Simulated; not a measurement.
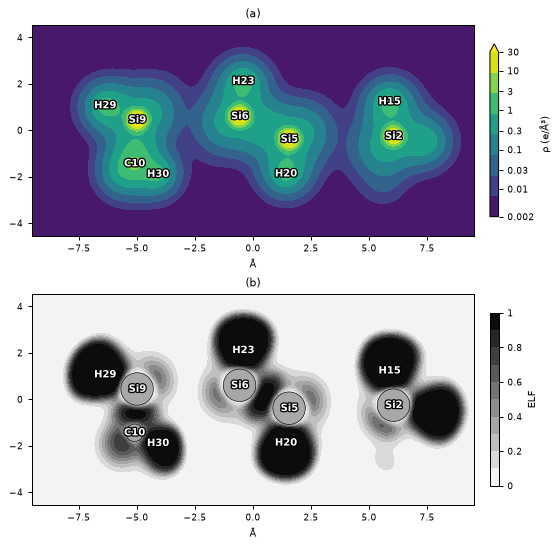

Figure 1: C$_{2}$H$_{22}$Si$_{8}$ (SMILES C[SiH2][SiH2][SiH2][SiH2][SiH2][SiH2][SiH2][SiH2]C). (a) electron density; (b) electron localisation function on the plane of atoms Si5, Si6 and H23. Grey discs cover the atomic cores in the ELF map.

Geometry: PBE-D4/def2-SVP.

These are results of RKS PBE0-D4/def2-TZVP, not measurements.

The calculation's input:

```
crystal:
  periodic: [false, false, false]
  atoms:
    - {symbol: C, position_ang: [-5.205846, 0.711849, 1.655272]}
    - {symbol: Si, position_ang: [-5.638612, 0.288812, -0.140942]}
    - {symbol: Si, position_ang: [-4.169017, 1.363780, -1.638740]}
    - {symbol: Si, position_ang: [-2.105548, 0.233286, -1.682638]}
    - {symbol: Si, position_ang: [-1.186590, 0.029583, 0.474752]}
    - {symbol: Si, position_ang: [0.894054, -1.060603, 0.357079]}
    - {symbol: Si, position_ang: [2.318852, 0.069619, -1.136550]}
    - {symbol: Si, position_ang: [4.350892, -1.105105, -1.296236]}
    - {symbol: Si, position_ang: [5.275459, -1.249453, 0.864896]}
    - {symbol: C, position_ang: [5.445041, 0.481501, 1.619529]}
    - {symbol: H, position_ang: [-5.271785, 1.804663, 1.826614]}
    - {symbol: H, position_ang: [-4.176990, 0.384296, 1.903644]}
    - {symbol: H, position_ang: [-5.906752, 0.208411, 2.350919]}
    - {symbol: H, position_ang: [-7.053358, 0.713322, -0.448031]}
    - {symbol: H, position_ang: [-5.553530, -1.200040, -0.367063]}
    - {symbol: H, position_ang: [-3.928487, 2.784634, -1.189297]}
    - {symbol: H, position_ang: [-4.748889, 1.409613, -3.031158]}
    - {symbol: H, position_ang: [-2.297404, -1.151728, -2.247554]}
    - {symbol: H, position_ang: [-1.114589, 0.957560, -2.558774]}
    - {symbol: H, position_ang: [-1.002393, 1.401990, 1.072087]}
    - {symbol: H, position_ang: [-2.138897, -0.734608, 1.361364]}
    - {symbol: H, position_ang: [1.544067, -1.143893, 1.715904]}
    - {symbol: H, position_ang: [0.675305, -2.466379, -0.142213]}
    - {symbol: H, position_ang: [2.569190, 1.458470, -0.602460]}
    - {symbol: H, position_ang: [1.637477, 0.204038, -2.474477]}
    - {symbol: H, position_ang: [5.292408, -0.400812, -2.242618]}
    - {symbol: H, position_ang: [4.067338, -2.478836, -1.849090]}
    - {symbol: H, position_ang: [4.366181, -2.103185, 1.712319]}
    - {symbol: H, position_ang: [6.619837, -1.931647, 0.806555]}
    - {symbol: H, position_ang: [4.457515, 0.980662, 1.691107]}
    - {symbol: H, position_ang: [5.878429, 0.422526, 2.638242]}
    - {symbol: H, position_ang: [6.106652, 1.117702, 0.997588]}
basis:
  gaussian: {orbitals: def2-TZVP, initial_orbitals: start.molden}
hamiltonian: {xc: pbe0, dispersion: d4}
scf: {omitted_lower_state_checks: [starts]}
output: {orbitals: {seedname: orbitals}}
```

Run with:

```sh
dft run in.yaml --threads 6 --pin off --events-out ev --progress --plain --max-ram 7833MiB
```

Question: Read the bonding off the picture.

Answer: Atoms in the plane: Si, C and H. C–Si (1.90 Å): ρ is about 0.92 e/Å³ halfway; the ELF peaks at about 0.95 between the atoms (localised, covalent bonding). Si–Si (2.35 Å): ρ at the midpoint is about 0.61 e/Å³; the ELF peaks at about 1 between the atoms: a shared electron pair. C–H (1.11 Å): ρ at the midpoint is about 1.9 e/Å³; the ELF climbs to about 1 towards the hydrogen, as it does in any bond to H; a covalent bond by its length. Si–H (1.51 Å): ρ at the midpoint is about 0.77 e/Å³; the ELF climbs to about 1 towards the hydrogen.

Time and hardware: the PBE0-D4/def2-TZVP single point behind this (32 atoms in its input) took 64 s (wall time) on 6 threads of Intel Xeon at 2.5 GHz. The host was shared with other jobs. The program was a development build.
